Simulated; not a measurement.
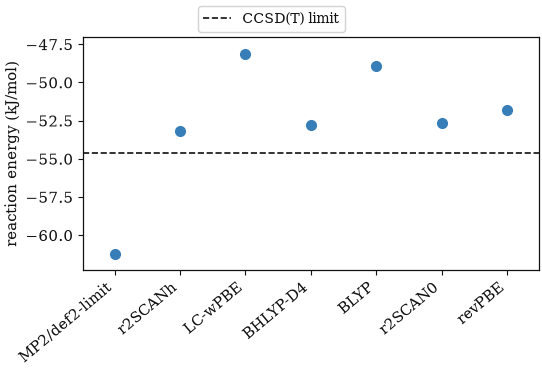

Electronic reaction energy of CH₅BS (CBS) + BH₃S (BS) → B₂H₄S₂ (BSBS) + CH₄ (C) (SMILES in brackets) at several levels (functionals in def2-TZVPP unless a basis is named), isolated molecules at PBE0-D4 triple-zeta geometries, minima by their frequencies, no zero-point or thermal terms. The line is frozen-core CCSD(T) at the basis limit (MP2 extrapolated from triple and quadruple zeta, plus CCSD(T) less MP2 in a smaller set). No dispersion term is added to r2SCANh, LC-wPBE, BLYP, r2SCAN0 and revPBE.

What range do the values span, the line included?

From −61.2 kJ/mol (MP2/def2-limit) to −48.1 kJ/mol (LC-wPBE).

Give the values.

```csv
level,kJ/mol,less CCSD(T) limit
MP2/def2-limit,−61.2,−6.6
r2SCANh,−53.2,1.5
LC-wPBE,−48.1,6.5
BHLYP-D4,−52.8,1.9
BLYP,−48.9,5.7
r2SCAN0,−52.7,2.0
revPBE,−51.8,2.9
CCSD(T) limit,−54.6,0.0
```

Caveats: one conformer of each flexible molecule.
